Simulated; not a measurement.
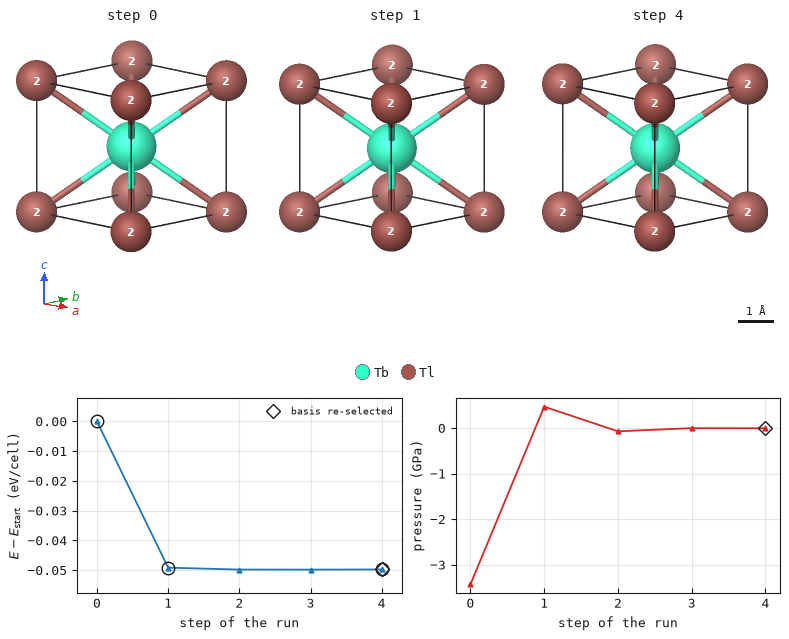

Frames of a relaxation of a crystal of TbTl (a generated structure, set up in Pm-3m), marked on the history of the run. The picture is a ball-and-stick view of the cell of the calculation, seen from a free direction.

These are results of DFT PBE, scalar-relativistic, plane waves, PAW; 4f electrons in the core of a trivalent norm-conserving potential, not measurements.

The input:
```yaml
crystal:
  lattice:
    - [3.90161854, 0.0, 0.0]
    - [0.0, 3.90161854, 0.0]
    - [0.0, 0.0, 3.90161854]
  atoms:
    - { symbol: Tb, position: [0.5, 0.5, 0.5] }
    - { symbol: Tl, position: [0.0, 0.0, 0.0] }
basis:
  ecutwfc: 690
kpoints:
  mp_grid: { grid: [14, 14, 14] }
hamiltonian:
  xc: pbe
  pseudopotentials:
    kind: paw
    paw: { Tb: "pseudopotentials/pbe/nc/lanthanide_3plus/Tb.nc.paw" }
scf:
  occupations: { method: gaussian, width: 0.1 }
output:
  forces: true
  stress: true
  eigenvalues: true
relax:
  adjacent_minimum: "off"
  f_tol: 0.01
  max_steps: 80
  cell: { stress_tol: 0.05 }
```

Command:
```bash
dft run input.yaml --threads 1 --pin off --max-ram 2560MiB --backend cpu --events-out ev --progress --plain --runs-dir out
```

What happens along the run?

Over 3 accepted moves (4 points after the start) the energy falls by 49.7 meV per cell of the calculation. All forces vanish by symmetry, so only the cell relaxes. Pressure: −3.43 GPa at the start and 0.00 GPa at the end. At 1 point the geometry stayed and the basis and grid were re-selected for the new cell (energy shift of 0.1 meV per cell of the calculation at most each time). The atoms keep their places relative to the cell (all moves are under 0.005 Å). Cell: a = b = c 3.902 → 3.805 Å (−2.5 %). Volume −7.3 %. Among the contacts that change: Tb1–Tl2 3.379 → 3.295 Å. The space group stays Pm-3m (No. 221). The run took 2.1 min on 1 thread of Intel(R) Xeon(R) Processor @ 2.50GHz (Skylake/Cascade Lake) (shared host), peak memory 0.52 GiB. From step 0 to 1: volume −8.1 %, energy −49.1 meV per cell of the calculation. From step 1 to 4: volume +0.9 %, energy −0.6 meV per cell of the calculation.

```csv
step,"E − E(0), meV/atom","pressure, GPa","volume, Å³/atom",note
0,0.00,-3.43,29.696,
1,-24.56,0.47,27.304,
2,-24.89,-0.07,27.572,
3,-24.90,0.00,27.536,
4,-24.87,0.00,27.536,"same geometry, new basis"
```
